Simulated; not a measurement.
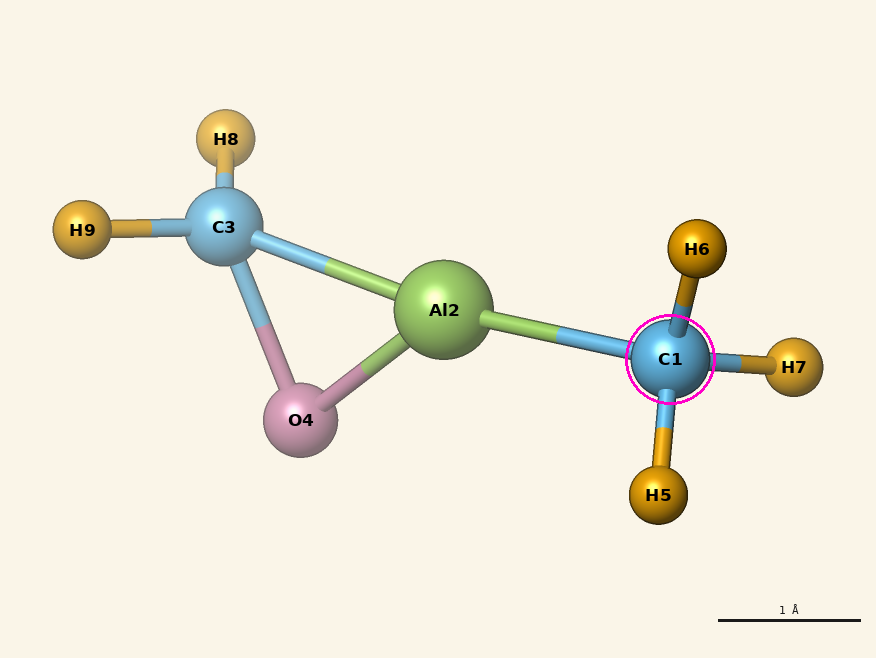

Orthographic view. Distant atoms are faded towards the background colour. The geometry was computed by an optimisation with PBE0-D4/def2-TZVP. No frequency run is at hand to confirm it as a minimum.

Name the neighbours of the circled atom.

Answer. The circled atom is C1; it is bonded to Al2, H5, H6, H7.

Of C1 and H7, which is nearer the viewer?

Answer. C1; the bond to H7 points away from the viewer, so it looks shorter than its 1.09 Å.

What is the shortest path along bonds from the circled atom to H8?

Answer. C1–Al2–C3–H8, 3 bonds; through space the two are 4.50 Å apart.

Which atom is farthest from the viewer?

Answer. H8, 1.8 Å behind the mean position.

The PBE0-D4/def2-TZVP run behind this (9 atoms in its input) needed 25 s (wall time) on 2 threads of Intel Xeon Platinum 8488C. The host was shared, and the program was a development build.
